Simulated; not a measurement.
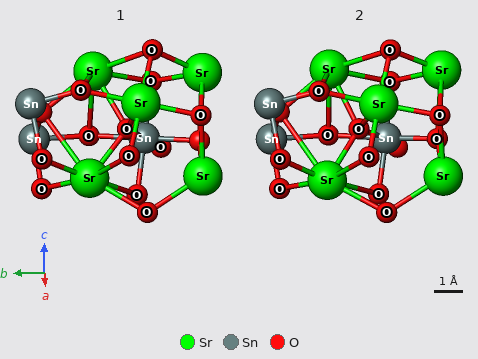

Two geometries of a defect cell of composition Sr$_{9}$Sn$_{7}$O$_{24}$ (cell charge −1), drawn at one scale. One is the start of a relaxation, the other its converged end. The picture is a ball-and-stick view of the atoms within 4.2 Å of the atom that moves most (axes of the cell of the calculation (origin shifted)), seen from a free direction.

Computed with DFT, HSE06, PAW, plane waves. Set-up: plane-wave cutoff 420 eV; k-point mesh 1 × 1 × 1; mesh shifted by (0.25, 0.25, 0.25); collinear spin; atoms relaxed in a fixed cell; force threshold 0.03 eV/Å; at most 80 steps.

Which of the two is the end point?

Answer. Structure 2 is the relaxed one. After 13 geometry steps the energy has fallen by 0.428 eV per cell of the calculation. The largest force component goes from 0.38 to 0.015 eV/Å. The largest move is that of an O atom, 0.34 Å along [2 3 1]. By element the largest moves are O 0.34 Å, Sr 0.14 Å, Sn 0.11 Å. The cell doesn't change. Among the contacts that change: O–Sr 2.975 → 3.156 Å, Sn–Sr 3.339 → 3.503 Å, O–Sr 2.707 → 2.855 Å, O–Sr 2.960 → 3.086 Å. Among the angles between lasting bonds that change: O–Sn–O 86.4° → 68.2°, O–Sn–O 179.9° → 162.9°, Sr–O–Sn 145.7° → 130.9°. Cost: 92 s on 1 × NVIDIA GB300 Max-Q with 8 threads of Arm Neoverse-V2, peak memory 2.7 GiB.

Limits of the set-up: the periodic images lie only 8.1 Å apart, so the values are limited by the cell's size; the cell is charged, on a uniform background, and energies carry no finite-size correction.
